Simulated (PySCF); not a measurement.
C4H13NSi (SiH3(NHtBu))

```xyz
19

Si    0.1278    2.0835    1.2156
H     0.1484    2.1532    2.7141
H     1.5385    2.0748    0.7291
H    -0.5243    3.3506    0.7466
N    -0.6646    0.6655    0.6213
C    -0.1181   -0.4134   -0.2083
C     1.0475   -1.1062    0.5061
C    -1.2381   -1.4255   -0.4431
C     0.3544    0.1393   -1.5573
H    -1.6266    0.5132    0.8982
H     1.4456   -1.9407   -0.0923
H     1.8738   -0.4009    0.6852
H     0.7189   -1.4994    1.4800
H    -1.5948   -1.8400    0.5135
H    -0.8882   -2.2622   -1.0654
H    -2.0892   -0.9510   -0.9572
H     1.1594    0.8775   -1.4192
H    -0.4775    0.6373   -2.0777
H     0.7444   -0.6621   -2.2044
```

Geometry: PBE0-D3(BJ)/def2-SVP.

These are results of wB97X-D/def2-SVPD, SCF density, gas phase in PySCF 2.14.0, not measurements.

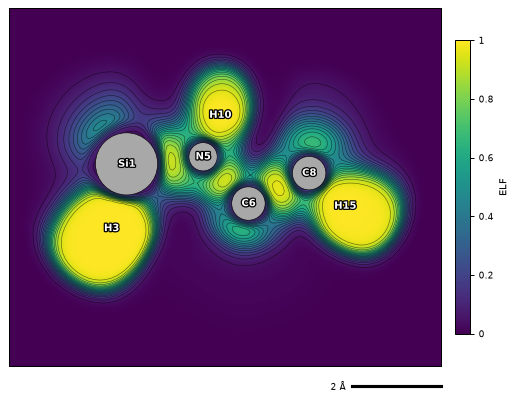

Figure 1. Electron localisation function on the plane of atoms C6, C8 and H15. Grey discs cover the atomic cores.

Question: Interpret the plot.

Answer:
- Atoms in the plane: Si, H, N and C.
- C–N (1.47 Å): the ELF peaks at about 0.95 between the atoms; localised, covalent bonding.
- C–C (1.53 Å): the ELF peaks at about 0.95 between the atoms: a covalent bond.
- Si–N (1.73 Å): the ELF peaks at about 0.90 between the atoms: a polar covalent bond.
- N–H (1.01 Å): the ELF climbs to about 1 towards the hydrogen, as it does in any bond to H: a covalent bond by its length.
- C–H (1.10 Å): the ELF climbs to about 1 towards the hydrogen; an ordinary covalent bond to hydrogen.

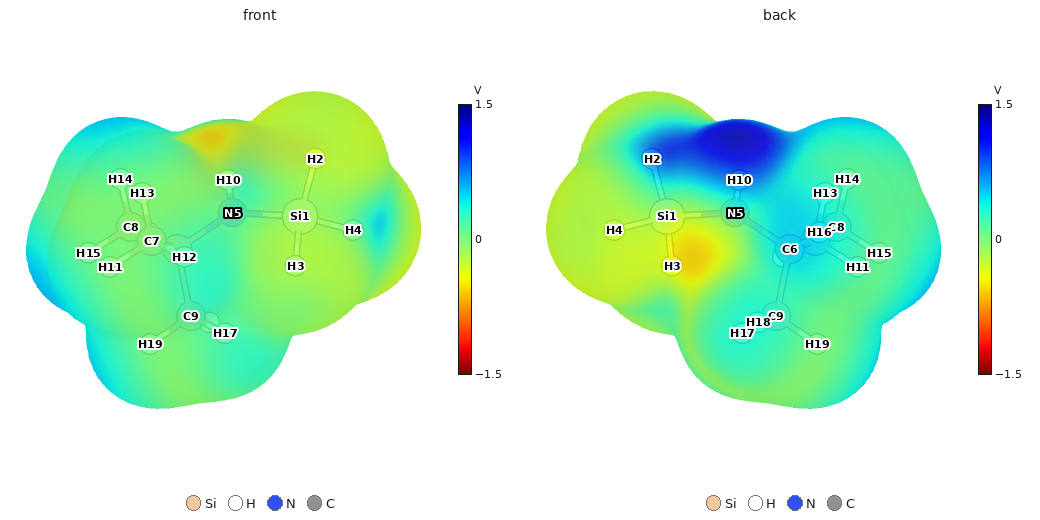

Figure 2. The molecular electrostatic potential painted on the density surface at 0.001 e/bohr³, seen from the front and from behind; red is negative and blue positive.

Question: Where is the surface potential most negative and most positive?

Answer: The most negative region (about −0.5 V, or −12 kcal/mol for a unit charge) lies over N5 and H18, the most positive (about +1.2 V, or +28 kcal/mol for a unit charge) over H10.

Question: How polar is the molecule by this calculation?

Answer: Its dipole moment is 1.34 D.

Time and hardware: the TDDFT wB97X-D/def2-SVPD run behind this (19 atoms in its input) took 53 s (wall time) on one thread of Arm Neoverse V1, with a peak memory of 1 GiB. The host was shared, so the time is rough.
